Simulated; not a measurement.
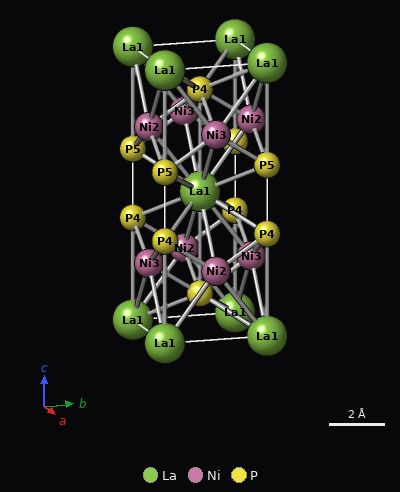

Fig. 1: The input geometry (ball-and-stick view of the cell 2 times as large as that of the calculation, set on its symmetry axes, seen slightly off an axis; atoms are numbered from 1 in the order of the input). An atom can appear more than once, as a periodic image.

# Run report: LaNi₂P₂, single-point calculation

The run: single-point calculation of LaNi₂P₂ (5 atoms in the cell). Method and program: DFT PBE, scalar-relativistic, plane waves, PAW, spin-polarised.

The structure was built on a prototype by a generator; it need not be a known phase. Figures and captions count atoms from 1; the log counts them from 0 in places.

### Input
```yaml
crystal:
  lattice:
    - [-1.95356354, 1.95356354, 5.11601541]
    - [1.95356354, -1.95356354, 5.11601541]
    - [1.95356354, 1.95356354, -5.11601541]
  atoms:
    - { symbol: La, position: [0.0, 0.0, 0.0] }
    - { symbol: Ni, position: [0.75, 0.25, 0.5], spin: 0.8 }
    - { symbol: Ni, position: [0.25, 0.75, 0.5], spin: 0.8 }
    - { symbol: P, position: [0.374, 0.374, 0.0] }
    - { symbol: P, position: [0.626, 0.626, 0.0] }
basis:
  ecutwfc: 420
kpoints:
  mp_grid: { grid: [6, 6, 6] }
hamiltonian:
  xc: pbe
scf:
  occupations: { method: gaussian, width: 0.1 }
  lower_state_search: "off"
output:
  forces: true
  stress: true
  eigenvalues: true
  populations: true
magnetization:
  spin_polarized: true
```

Launched with:
```bash
dft run input.yaml --threads 8 --pin off --max-ram 14336MiB --backend cpu --events-out ev --progress --plain --runs-dir out
```

### What the program printed
```
basis.fft_grid_basis auto: the FFT boxes are laid along the combinations [[1, 0, 1], [0, 1, 1], [0, 0, 1]] of the cell's own vectors, 3.907, 3.907 and 5.814 Å long. The dense box has 27×27×40 points. Along the cell's own vectors, as sized, it would have 40×40×40, 2.19 times as many. Of the 16 symmetry operations that the crystal satisfies within crystal.symmetry.tolerance (time reversal apart; of a slab, those that keep its plane) the dense box along the cell's own vectors carries 16, and the one as laid loses 12 of those. basis.fft_grid_basis: typed keeps the cell's own vectors: state it where this run's energies or levels are differenced outside the engine with another run's, or held beside a run that keeps those vectors.
La: projections on atomic orbitals take those of the free atom [Kr 4d10] 4f0 5s2 5p6 5d1 6s2, of charge +0.00 (hamiltonian.pseudopotentials.projection_atoms); the dataset's partial waves leave at most 1.9e-5 of an orbital's norm unspanned inside its sphere
Engine: dft, x86_64-unknown-linux-gnu
Pseudopotentials: kind: paw
Pseudopotential: La, paw, valence charge 11, recommended cutoff 420 eV (normal), La.paw
Pseudopotential: Ni, paw, valence charge 18, recommended cutoff 420 eV (normal), Ni.paw
Pseudopotential: P, paw, valence charge 5, recommended cutoff 420 eV (normal), P.paw
Functional definition: PBE
  parameter kappa = 0.804
  parameter beta = 0.06672455060314922
  exchange = pbe_x(kappa = kappa, mu = beta*pi^2/3)
  correlation = pbe_c(beta = beta)
Crystal: 5 atoms, lattice volume = 78.099 Å³
Basis set: ecut = 420 eV, 1549 PW (Γ), FFT grids on a1+a3, a2+a3, a3, exchange–correlation on 54×54×80 points (8 copies of the dense FFT grid, shifted against one another)
Bands: 36, of which v1, the nominal top of the filled ones, is band 29 counted from 1 (28 counted from 0)
Symmetry: 16 space group operations
Space group: I4/mmm (ITA 139), of the structure as read, at distance tolerance 4.3e-5 Å
Magnetic group: BNS 139.531 (UNI 1191), of the structure as read, at distance tolerance 4.3e-5 Å
k-points: 30 of 216
Non-local potential: La, projectors of the file, l = 0: 3, l = 1: 2, l = 2: 2, l = 3: 3
Non-local potential: Ni, projectors of the file, l = 0: 3, l = 1: 2, l = 2: 3, l = 3: 1
Non-local potential: P, projectors of the file, l = 0: 2, l = 1: 2, l = 2: 2
PAW form: soft (Blöchl's): semilocal exchange-correlation on the pseudo side does not see the compensation charge
PAW one-centre angular grid: La, 590 points (default); XC on 64 Gauss nodes
PAW one-centre angular grid: Ni, 590 points (default); XC on 64 Gauss nodes
PAW one-centre angular grid: P, 110 points (default); XC on 64 Gauss nodes
Initial density: superposition of atomic densities (chi_scale 0.1, normalization cell, long waves kept (reshape's long-wave potential 0.00 eV rms))
Starting moments: Σ|m| = 1.6 μB on 2 of 5 sites
Initial wavefunctions: pseudopotential atomic-orbital guess
Functional: x = pbe(κ = 0.804, μ = 0.2195149727645171), c = pbe(β = 0.06672455060314922)
SCF iter   1: F=—  HF=-19447.096374 eV  |F-HF|=—  |Δ(HF+E_count)|=         —  Δρ=8.45e-2 (↑8.45e-2 ↓8.13e-2)  dr2=2.31e1  dr2_m=5.77e-2  M=1.330 μB ∫|m|=1.492 μB  β_m=0.30  ethr=3.10e-3  ⟨swp⟩=5.7  Hψ=7981  notcnv=0
preconditioner: auto → Kerker (q_TF=auto, 2.589 Å⁻¹)  [metal: Δε(μ)=0.034 eV  Ē_g=6.963 eV  σ=0.100 eV  W_gap=0.19  n_scr=32 (ndim 8)  ℏωp=26.2 eV  f_vac=0.000  D(μ)=3.96/eV (n_scr^D=32)]
spin=Collinear: Kerker preconditioning applied to the charge; magnetization (m = ρ↑ − ρ↓) channel mixes plain (no charge-response kernel on spin).
SCF iter   2: F=—  HF=-19446.807538 eV  |F-HF|=—  |Δ(HF+E_count)|=   2.89e-1  Δρ=1.14e-1 (↑3.57e-2 ↓1.14e-1)  dr2=1.09e1  dr2_m=1.26e0  M=0.297 μB ∫|m|=0.446 μB  β_m=0.30  ethr=3.10e-3  ⟨swp⟩=3.9  Hψ=5612  notcnv=0  defer=119
SCF iter   3: F=—  HF=-19445.704035 eV  |F-HF|=—  |Δ(HF+E_count)|=    1.10e0  Δρ=3.58e-2 (↑1.82e-2 ↓3.58e-2)  dr2=5.24e-1  dr2_m=4.34e-1  M=0.418 μB ∫|m|=0.561 μB  β_m=0.30  ethr=3.10e-3  ⟨swp⟩=3.0  Hψ=4434  notcnv=0  defer=162
SCF iter   4: F=—  HF=-19445.758714 eV  |F-HF|=—  |Δ(HF+E_count)|=   5.47e-2  Δρ=2.35e-2 (↑2.35e-2 ↓1.51e-2)  dr2=1.93e-1  dr2_m=2.50e-1  M=0.402 μB ∫|m|=0.526 μB  β_m=0.30  ethr=9.19e-4  ⟨swp⟩=2.3  Hψ=3621  notcnv=0  defer=151
SCF iter   5: F=—  HF=-19445.760977 eV  |F-HF|=—  |Δ(HF+E_count)|=   2.26e-3  Δρ=2.25e-2 (↑1.29e-2 ↓2.25e-2)  dr2=8.16e-2  dr2_m=2.21e-1  M=0.305 μB ∫|m|=0.415 μB  β_m=0.30  ethr=3.39e-4  ⟨swp⟩=2.5  Hψ=3372  notcnv=0  defer=147
SCF iter   6: F=—  HF=-19445.758218 eV  |F-HF|=—  |Δ(HF+E_count)|=   2.76e-3  Δρ=1.59e-2 (↑1.59e-2 ↓1.16e-2)  dr2=1.26e-2  dr2_m=1.34e-1  M=0.284 μB ∫|m|=0.380 μB  β_m=0.30  ethr=1.43e-4  ⟨swp⟩=2.2  Hψ=3050  notcnv=0  defer=144
SCF iter   7: F=—  HF=-19445.771939 eV  |F-HF|=—  |Δ(HF+E_count)|=   1.37e-2  Δρ=1.45e-2 (↑1.45e-2 ↓8.00e-3)  dr2=3.01e-2  dr2_m=9.03e-2  M=0.254 μB ∫|m|=0.338 μB  β_m=0.30  ethr=2.21e-5  ⟨swp⟩=2.0  Hψ=3863  notcnv=0  defer=142
SCF iter   8: F=—  HF=-19445.775349 eV  |F-HF|=—  |Δ(HF+E_count)|=   3.41e-3  Δρ=1.01e-2 (↑1.01e-2 ↓9.17e-3)  dr2=7.99e-4  dr2_m=6.65e-2  M=0.219 μB ∫|m|=0.293 μB  β_m=0.30  ethr=2.21e-5  ⟨swp⟩=2.0  Hψ=2705  notcnv=0  defer=142
Mixer restart at iter 8: flushing history
spin-set hold released at iteration 8 (site moments contracting): the magnetisation degrees of freedom join the quasi-Newton model from the next iteration; the mixer history was flushed
SCF iter   9: F=—  HF=-19445.779274 eV  |F-HF|=—  |Δ(HF+E_count)|=   3.93e-3  Δρ=8.31e-3 (↑8.03e-3 ↓8.31e-3)  dr2=8.09e-5  dr2_m=4.78e-2  M=0.192 μB ∫|m|=0.256 μB  β_m=0.43  ethr=1.40e-6  ⟨swp⟩=2.1  Hψ=3297  notcnv=0  defer=142
SCF iter  10: F=—  HF=-19445.792585 eV  |F-HF|=—  |Δ(HF+E_count)|=   1.33e-2  Δρ=7.76e-3 (↑7.76e-3 ↓1.44e-3)  dr2=4.72e-2  dr2_m=7.55e-3  M=0.100 μB ∫|m|=0.131 μB  β_m=0.43  ethr=1.42e-7  ⟨swp⟩=3.5  Hψ=5509  notcnv=0  defer=143
SCF iter  11: F=—  HF=-19445.789950 eV  |F-HF|=—  |Δ(HF+E_count)|=   2.64e-3  Δρ=1.18e-3 (↑3.08e-4 ↓1.18e-3)  dr2=1.08e-3  dr2_m=2.66e-4  M=0.023 μB ∫|m|=0.037 μB  β_m=0.54  ethr=1.42e-7  ⟨swp⟩=3.5  Hψ=5267  notcnv=0  defer=143
SCF iter  12: F=—  HF=-19445.790018 eV  |F-HF|=—  |Δ(HF+E_count)|=   6.81e-5  Δρ=5.63e-4 (↑2.70e-4 ↓5.63e-4)  dr2=3.71e-4  dr2_m=4.30e-5  M=0.010 μB ∫|m|=0.018 μB  β_m=0.66  ethr=1.42e-7  ⟨swp⟩=2.0  Hψ=3155  notcnv=0  defer=144
SCF iter  13: F=—  HF=-19445.790055 eV  |F-HF|=—  |Δ(HF+E_count)|=   3.71e-5  Δρ=2.28e-4 (↑2.28e-4 ↓1.52e-4)  dr2=7.66e-5  dr2_m=3.72e-6  M=0.003 μB ∫|m|=0.006 μB  β_m=0.83  ethr=1.42e-7  ⟨swp⟩=2.0  Hψ=3242  notcnv=0  defer=144
SCF iter  14: F=—  HF=-19445.790058 eV  |F-HF|=—  |Δ(HF+E_count)|=   3.45e-6  Δρ=3.12e-5 (↑3.12e-5 ↓3.07e-5)  dr2=1.50e-6  dr2_m=1.89e-7  M=0.001 μB ∫|m|=0.001 μB  β_m=0.83  ethr=1.34e-7  ⟨swp⟩=2.0  Hψ=2595  notcnv=0  defer=144
iter 15 did not close the SCF: its close was put off for a magnetic moment that had not settled (scf_convergence_deferred on its scf_iter line)
SCF iter  15: F=-19445.790059 eV  HF=-19445.790058 eV  |F-HF|=2.01e-8  |Δ(HF+E_count)|=   3.51e-7  Δρ=4.81e-6 (↑4.81e-6 ↓4.69e-6)  dr2=9.84e-9  dr2_m=1.47e-8  M=0.000 μB ∫|m|=0.000 μB  β_m=0.92  ethr=1.75e-10  ⟨swp⟩=11.6  Hψ=12034  notcnv=0
iter 16 did not close the SCF: its close was put off for a magnetic moment that had not settled (scf_convergence_deferred on its scf_iter line)
SCF iter  16: F=-19445.790059 eV  HF=-19445.790059 eV  |F-HF|=2.20e-9  |Δ(HF+E_count)|=   3.74e-8  Δρ=1.86e-6 (↑1.15e-6 ↓1.86e-6)  dr2=3.76e-9  dr2_m=6.82e-10  M=0.000 μB ∫|m|=0.000 μB  β_m=0.90  ethr=1.73e-11  ⟨swp⟩=2.4  Hψ=7444  notcnv=0
SCF iter  17: F=-19445.790059 eV  HF=-19445.790059 eV  |F-HF|=1.86e-10  |Δ(HF+E_count)|=   1.28e-9  Δρ=4.19e-7 (↑1.88e-7 ↓4.19e-7)  dr2=2.81e-10  dr2_m=2.26e-11  M=0.000 μB ∫|m|=0.000 μB  ethr=6.60e-12  ⟨swp⟩=2.0  Hψ=5681  notcnv=0
WARN: the starting moments were not kept: the SCF closed with an absolute magnetisation of 8.4e-6 μB, where they sum to 1.6 μB in size (2 sites). That is at most 0.1 of that sum. Measured as dr2_m measures the in/out step, that magnetisation stands 3.0e-11 eV from none, at or under the dr2_threshold of 1.0e-7 eV: it is no larger than a step whose dr2_m would equal this threshold. The system may hold no moment; this SCF shows only that its start led to no more than that. To try another start: raise the starting moments (crystal.atoms[].spin, magnetization.per_species, magnetization.initial_magnetization, or on a non-collinear deck that types none of these the spinor_matrix: blocks that start its atoms; where the total moment is fixed, keep their sum and leave initial_magnetization as it is; typed ones take the place of any that the run laid by itself, positive ones on a crystal's lanthanoids without a Hubbard term where scf.initial_density.shell_occupations: [] is typed) or, if the notice of its spin-set hold's release reads "site moments contracting" or "site moments show no strong build", lengthen the hold (scf.mixing.spin_hold: { on: { confirm: 4 } }). Each may lead to a state that holds a moment. A second SCF, from the converged charge density, with the starting moments and any scf.initial_density.shell_occupations laid on it anew, would have followed, and was not run: the deck does not ask for one (magnetization.retry_lost_moments is false, the default). To let it run, set magnetization.retry_lost_moments: true and run the deck again, where that key's refused combinations let it; where memory then withholds it, that run's warning says so.
SCF 1 converged in 17 iterations: F = -19445.790059 eV  dr2 = 2.81e-10
  greatest PAW one-centre occupation: 1.001 electrons in one spin orbital (limit 2), on the Ni atom at site 2 (counted from 0), in its partial waves of l = 1
```

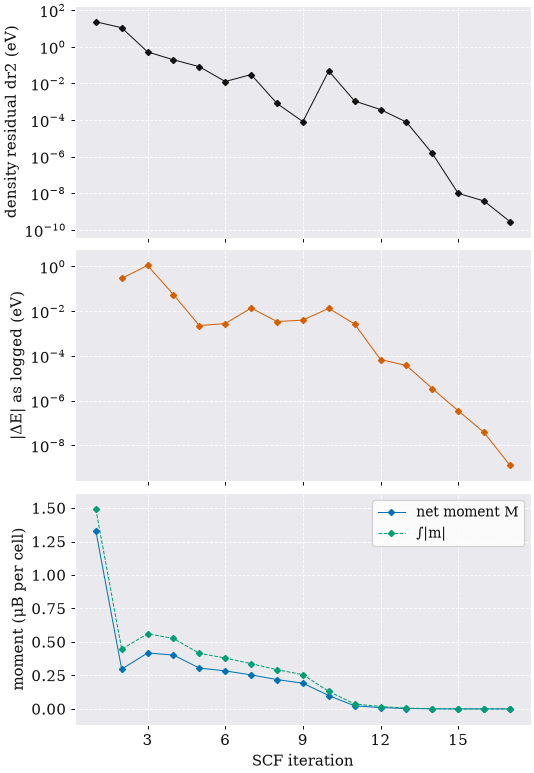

Fig. 2: Convergence of the self-consistent field: density residual dr2, size of the energy change and magnetic moment against the SCF iteration. The residual falls unevenly and jumps up by a factor of two or more 2 times on the way down. The net moment goes from 1.3 to 0.0 μB per cell, and ∫|m| falls to zero.

```
SCF converged after 17 iterations
Magnetization: 0.0000 μB (28.5000 up, 28.5000 down)
Absolute magnetization: 0.0000 μB (∫|ρ↑−ρ↓|, with the PAW one-centre terms)
Spin contamination: 0.0000 ħ² per cell (⟨S²⟩ above its minimum at these occupations)
Per-site moments (μB) at R_I (Å): [(-2.858182058146318e-7, 1.2576143547547176), (2.340358063639657e-6, 0.9608852987848787), (2.340358063750929e-6, 0.9608852987848787), (5.317805458718295e-7, 0.9608852987848787), (5.317805459980649e-7, 0.9608852987848787)]
Free energy (F): -19445.790059 eV
Harris-Foulkes:  -19445.790059 eV  (|F-HF|=1.86e-10)
Internal energy: -19445.773739 eV  (E = F + TS)
E sigma→0 (E₀):  -19445.781899 eV
Entropy (-TS):   -0.016319 eV (-3.264 meV/atom)
Fermi energy:    14.557937 eV
--- Per-component energies (eV) ---
  E_band       = -628.574451
  E_kinetic    = 907.567441
  E_local      = -10156.653971  (includes V_loc(G=0)·N_el)
  E_nonlocal   = 1439.872321
  E_hartree    = 4408.061054
  E_xc         = -435.891000
  E_vxc        = -493.287751  (∫ρ·V_xc dr)
  E_paw        = -9821.639620  (= ΣΔE_a)
  E_vpaw       = -1142.193992  (= ΣTr[D̂ρ^β])
  E_aug_tail   = 0.001073  (compensation charges beyond the density's cutoff)
  E_ewald      = -5787.091037
  E_smearing   = -0.016319  (= −TS)
  E_closure    = -0.000000  (closes the sum)
  Σ components = -19445.790059   (vs F -19445.790059, Δ=0.00e0)
--- Forces (eV/Å), atoms counted from 1 ---
  atom   1  La     0.00000000     0.00000000    -0.00000000
  atom   2  Ni    -0.00000000     0.00000000     0.00000000
  atom   3  Ni    -0.00000000     0.00000000     0.00000000
  atom   4  P      0.00000000     0.00000000    -0.85009385
  atom   5  P      0.00000000     0.00000000     0.85009385
  max |Σ_I F_I| component: 1.11e-16 eV/Å
--- Stress (GPa, compression-positive) ---
        1.990145       0.000000       0.000000
        0.000000       1.990145       0.000000
       -0.000000       0.000000      -4.380975
  P = ⅓ Tr σ = -0.1336 GPa (-1.336 kbar)
--- Band table (eV; the first three rows and the last of 60) ---
  k-point 0 ↑: bands = ["-88.6517", "-88.6465", "-49.1475", "-49.1409", "-49.0407", "-49.0407", "-49.0070", "-49.0070", "-17.5199", "-1.5594", "-1.1845", "-1.1845", "1.7065", "4.8309", "7.6380", "10.6565", "10.6565", "11.1697", "11.1697", "11.5109", "11.6140", "12.5820", "12.6020", "13.1725", "13.1725", "13.2448", "13.5726", "13.9242", "14.9227", "14.9227", "16.5436", "17.1703", "17.2061", "17.4235", "17.4235", "17.8849"]
  k-point 1 ↑: bands = ["-88.6510", "-88.6471", "-49.1467", "-49.1417", "-49.0416", "-49.0315", "-49.0163", "-49.0062", "-17.4935", "-1.5414", "-1.4811", "-1.3380", "2.3872", "4.6280", "8.0541", "9.8737", "10.1509", "10.7531", "11.3552", "11.7952", "11.8011", "12.5207", "12.6137", "13.0009", "13.0331", "13.0620", "13.6247", "14.0055", "14.0616", "15.8703", "17.0049", "17.0779", "17.2983", "17.3133", "17.3580", "17.4459"]
  k-point 2 ↑: bands = ["-88.6497", "-88.6484", "-49.1450", "-49.1433", "-49.0435", "-49.0350", "-49.0131", "-49.0047", "-17.4421", "-1.8112", "-1.6279", "-1.3505", "2.9417", "4.4861", "8.1486", "8.8554", "10.0503", "11.0562", "11.1715", "11.9257", "12.0894", "12.2185", "12.3300", "12.8047", "12.8362", "12.9402", "13.6017", "14.1074", "14.1133", "15.5017", "16.6490", "17.0070", "17.1387", "17.3289", "17.3594", "17.4158"]
  k-point 29 ↓: bands = ["-88.6517", "-88.6465", "-49.1475", "-49.1409", "-49.0407", "-49.0407", "-49.0070", "-49.0070", "-17.5175", "-1.7763", "-1.1848", "-1.1848", "2.6789", "3.5004", "9.3287", "10.4627", "10.4627", "11.0550", "11.1598", "11.1598", "11.6352", "11.7926", "13.1364", "13.3382", "13.5319", "13.5319", "13.9242", "14.7307", "14.8356", "16.0843", "16.0843", "16.4791", "16.7734", "16.7734", "17.2575", "17.4886"]
--- Löwdin populations: 5 sites ---
  site symbol       q [e]    m [muB]
     0     La     11.1562    -0.0000
     1     Ni     17.4788     0.0000
     2     Ni     17.4788     0.0000
     3      P      5.1683     0.0000
     4      P      5.1683     0.0000
  spilling = 0.009641 (of n_electrons = 57.000000)
```

### File populations.tsv
```
# site	symbol	l	j	q_up	q_dn
# orbitals = lowdin
# n_electrons = 57.000000
# spilling = 0.009641
# projection_atom_La: [Kr 4d10] 4f0 5s2 5p6 5d1 6s2
0	La	0_5S	-	0.972310	0.972310
0	La	0_6S	-	0.241084	0.241085
0	La	1_5P	-	2.982399	2.982399
0	La	2_5D	-	1.249729	1.249730
0	La	3_4F	-	0.132580	0.132580
1	Ni	0_3S	-	0.995926	0.995926
1	Ni	0_4S	-	0.280151	0.280151
1	Ni	1_3P	-	2.998045	2.998045
1	Ni	2_3D	-	4.465271	4.465269
2	Ni	0_3S	-	0.995926	0.995926
2	Ni	0_4S	-	0.280151	0.280151
2	Ni	1_3P	-	2.998045	2.998045
2	Ni	2_3D	-	4.465271	4.465269
3	P	0_3S	-	0.746767	0.746767
3	P	1_3P	-	1.837399	1.837398
4	P	0_3S	-	0.746767	0.746767
4	P	1_3P	-	1.837399	1.837398
```

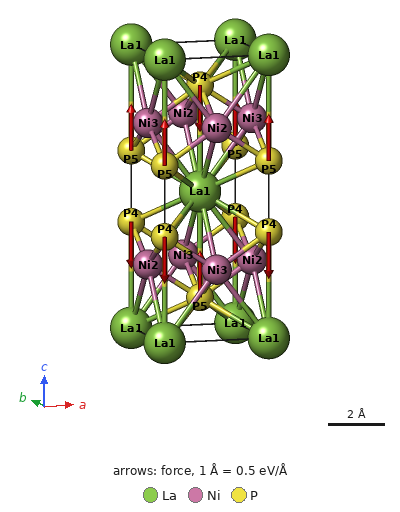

Fig. 3: Forces on the atoms as red arrows (ball-and-stick view of the cell 2 times as large as that of the calculation, set on its symmetry axes, seen slightly off an axis; atoms are numbered from 1 in the order of the input). The largest act on P4, P5 (0.85 eV/Å). The geometry is not a stationary point of this energy.

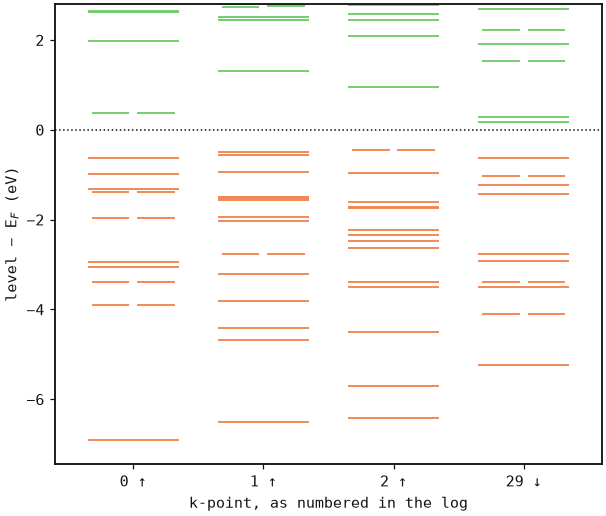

Fig. 4: Kohn–Sham levels near the Fermi level (dotted) at the few k-points that the log prints; levels within 0.02 eV of each other stand side by side. The system is metallic on the full mesh.

### Summary

```csv
quantity,value
outcome,converged
space group (tolerance 0.01 Å),I4/mmm (139)
electrons treated,57
free energy,−19445.7901 eV
Fermi energy,14.558 eV
gap on the k-point mesh,none (metallic)
net moment of the cell,0.00 μB
integrated absolute moment,0.00 μB
pressure,−0.13 GPa
largest force (length of the vector),0.850 eV/Å
hardware,"8 threads of Intel Xeon @ 2.90GHz (Ice Lake), 32 GiB of memory available, shared host"
wall time,2.7 s (CPU time 17 s)
peak memory,0.65 GiB
```

### Remarks

The electronic state found may not be the lowest one. The program warns: some starting moments were not kept.
